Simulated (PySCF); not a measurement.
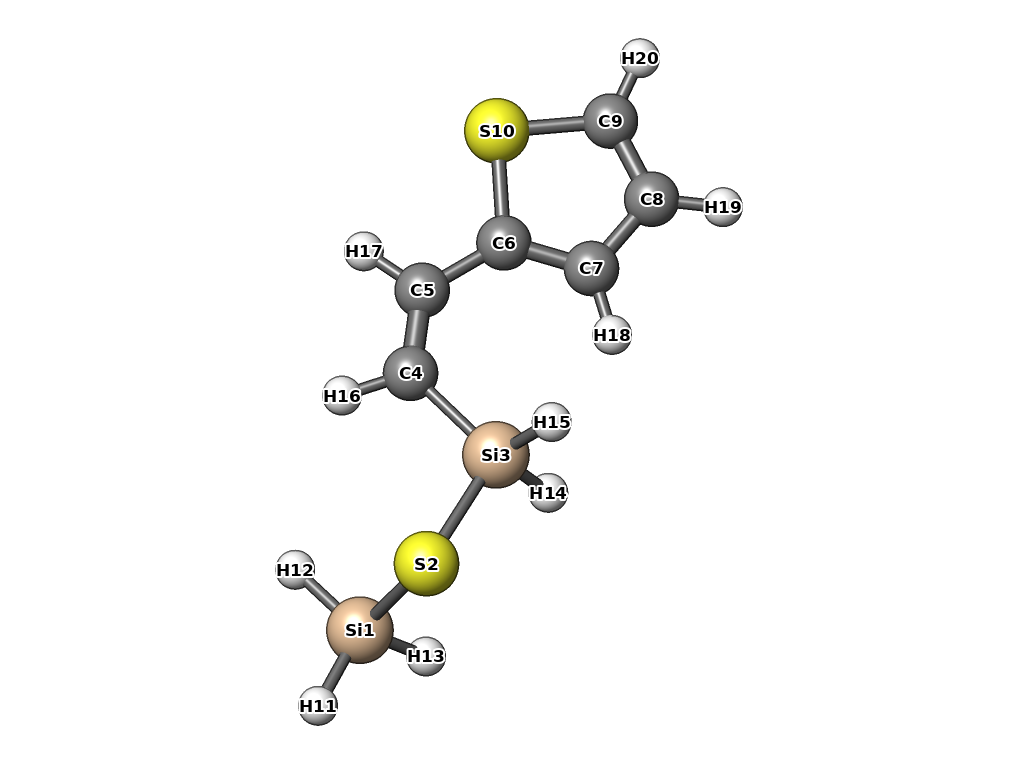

The thickness of each stick grows with its Mayer bond order. Computed geometry: GFN2-xTB optimisation. No frequency run is at hand to confirm it as a minimum. Level of theory: PBE0/pcSseg-1 (PySCF 2.14.0).

Which bond between heavy atoms has the highest Mayer bond order?

Answer. C4–C5, 1.88, at a length of 1.341 Å.

List the Mayer bond orders of Si1–S2, S2–Si3, Si3–C4, C4–C5, C5–C6, C6–C7, C6–S10, C7–C8, C8–C9, C9–S10 (bonds between heavy atoms, one of each equivalent set).

```tsv
bond	Mayer order	length (Å)
Si1–S2	0.96	2.137
S2–Si3	0.93	2.159
Si3–C4	0.87	1.872
C4–C5	1.88	1.341
C5–C6	1.12	1.434
C6–C7	1.49	1.372
C6–S10	1.16	1.745
C7–C8	1.32	1.407
C8–C9	1.55	1.361
C9–S10	1.18	1.712
```

The geometry is semi-empirical. Around Si such bond lengths and angles can be off by a tenth of an ångström or more and by several degrees, and values that hang on the shape move with them.

Run time: the PBE0/pcSseg-1 NMR shielding run behind this (20 atoms in its input) took 88 s on one thread of Arm Neoverse V1, with a peak memory of 1.1 GiB. The host was shared with other jobs.
